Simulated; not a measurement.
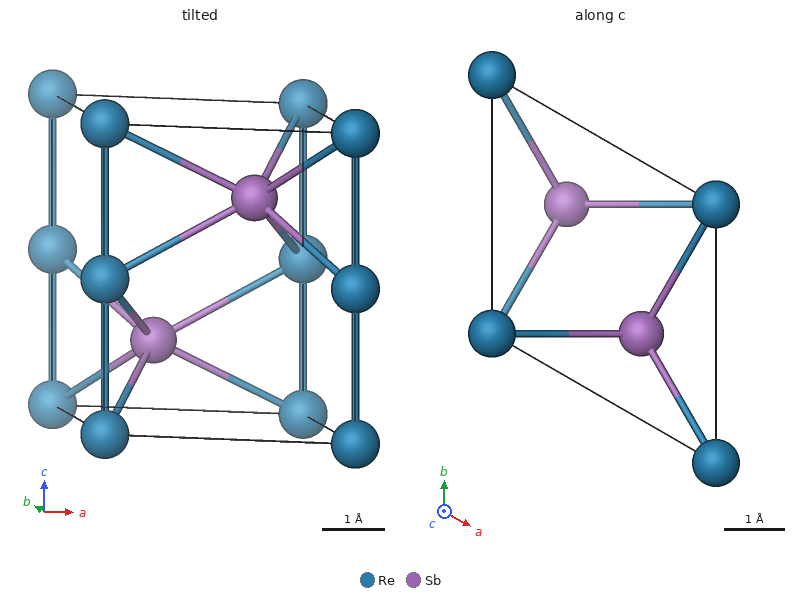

The figure gives a ball-and-stick picture of the atoms, viewed slightly off an axis and along the c axis. One conventional unit cell is outlined, and atoms on its boundary appear in each equivalent place.

ReSb, nickel arsenide (NiAs) type, space group P6_3/mmc (No. 194), a = 4.323 Å, b = 4.323 Å, c = 5.115 Å, α = 90.00°, β = 90.00°, γ = 120.00°. Its origin is a structure type filled with these elements by a generator (whether the compound takes this form wasn't checked). Earlier steps of the study, as a rule a relaxation of our own, may have changed the cell and positions, so they can lie some per cent off the listed ones. It was the input of a calculation with the program.

This one geometry was computed with an electronic-structure code (DFT, plane waves, PAW) at four levels of theory: LDA, PBEsol, r2SCAN and PBE with spin-orbit coupling.

Question: Which level gives the highest pressure at this volume, and what does that say about its equilibrium volume?

Answer: Highest: PBE with spin-orbit coupling (0.5 GPa), which points to the largest equilibrium volume. Lowest, with the smallest volume: LDA (-8.4 GPa). Levels within 0.5 GPa of each other can't be told apart.

Question: How does the band gap change with the level of theory?

Answer: All levels give a metal.

Question: Collect the results in a table.

Answer:
| level | cutoff (eV) | k-mesh of the run's cell | gap (eV) | pressure (GPa) |
| --- | --- | --- | --- | --- |
| LDA | 420 | 10×10×6 | metal | -8.4 |
| PBEsol | 420 | 10×10×6 | metal | -5.5 |
| r2SCAN | 500 | 10×10×6 | metal | -3.0 |
| PBE with spin-orbit coupling | 420 | 10×10×6 | metal | 0.5 |

Gaps are taken on the k-mesh, the band path or extra points of each run.

Wall times with 4 atoms in the input: LDA single point, 4.2 s; PBEsol single point, 4.5 s; r2SCAN single point, 11 s; PBE single point with spin-orbit coupling, 42 s. They ran on 2 threads of Arm Neoverse V2. Launch command: `dft run input.yaml --threads 2 --pin off --max-ram 2662MiB --backend cpu --events-out ev --progress --plain --runs-dir out`. Each time covers all that its run computed. The hosts were shared with other jobs. The program was a development build.
